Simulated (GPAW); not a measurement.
# Property calculation, with input and output: B₂H₄Se

B₂H₄Se, computed with PBE/real-space grid, scalar-relativistic datasets (GPAW 26.7.0).

The geometry comes from this level: GFN2-xTB.

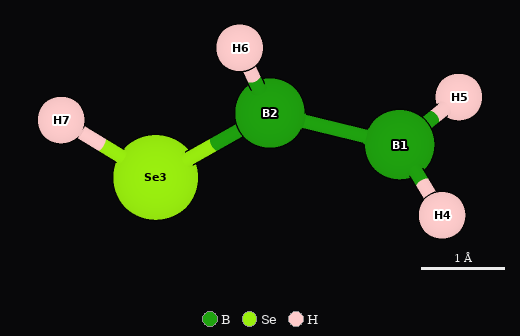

*The structure as given in the input (ball-and-stick view, seen at a tilt; atoms are numbered from 1 in the order of the input).*

The input (run.py)
```python
import numpy as np
from ase import Atoms
from ase.units import Debye
from gpaw import GPAW

system = Atoms(["B", "B", "Se", "H", "H", "H", "H"],
    positions=[[ -1.160490,   0.398290,  -0.555500],
               [  0.301360,   0.180850,   0.130110],
               [  1.021930,  -1.530260,   0.542630],
               [ -1.314770,   0.453880,  -1.718170],
               [ -2.139890,   0.539370,   0.075860],
               [  0.998720,   1.085920,   0.407540],
               [  2.293140,  -1.128050,   1.117540]])
system.center(vacuum=4.5)

dft = GPAW(mode="fd", xc="PBE", h=0.25, symmetry="off", maxiter=100, txt="run.txt")
system.calc = dft

energy = system.get_potential_energy()
print(f"Energy: {energy:.5f} eV")
forces = system.get_forces()
print("Forces (eV/Ang)")
for symbol, f in zip(system.symbols, forces):
    print(f'{symbol:2} {f[0]:9.4f} {f[1]:9.4f} {f[2]:9.4f}')
dipole = system.get_dipole_moment() / Debye
print(f"Dipole                  {np.linalg.norm(dipole):.3f} D")
homo, lumo = dft.get_homo_lumo()
print(f"HOMO = {homo:.3f} eV")
print(f"LUMO: {lumo:.3f} eV")
print(f"Gap                     {lumo - homo:.3f} eV")
```

Hardware: 1 thread of Intel Xeon @ 2.50GHz (Skylake/Cascade Lake), 12 GiB of memory available, shared host.

Command:
```bash
OMP_NUM_THREADS=1 python run.py
```

What the program printed
```
Energy: -28.70478 eV
Forces (eV/Ang)
B    -0.2542   -0.1143    0.3055
B     0.3195    0.0983    0.1197
Se   -0.6293   -0.7929   -0.2161
H     0.5698   -0.1015   -0.6851
H    -0.9719    0.3269    0.4736
H     0.6653    0.2917   -0.1871
H     1.0392    0.3192    0.2553
Dipole                  0.694 D
HOMO = -6.672 eV
LUMO: -2.958 eV
Gap                     3.714 eV
```

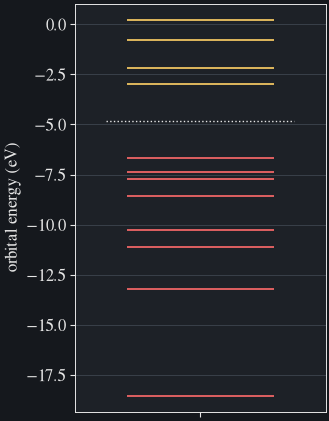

*Orbital energies near the frontier; the dotted line parts filled from empty levels, and levels within 0.02 eV of each other stand side by side.*

Highest filled −6.67 eV, lowest empty −2.96 eV, 3.71 eV apart.

Summary

- outcome: converged
- energy relative to the program's reference atoms: −28.7048 eV
- largest force: 1.130 eV/Å
- HOMO: −6.67 eV
- LUMO: −2.96 eV
- dipole moment: 0.69 D
- wall time: 19 s
- peak memory: 0.36 GiB

Remarks

On so coarse a grid the energy depends on the position of the molecule, which gives spurious forces.
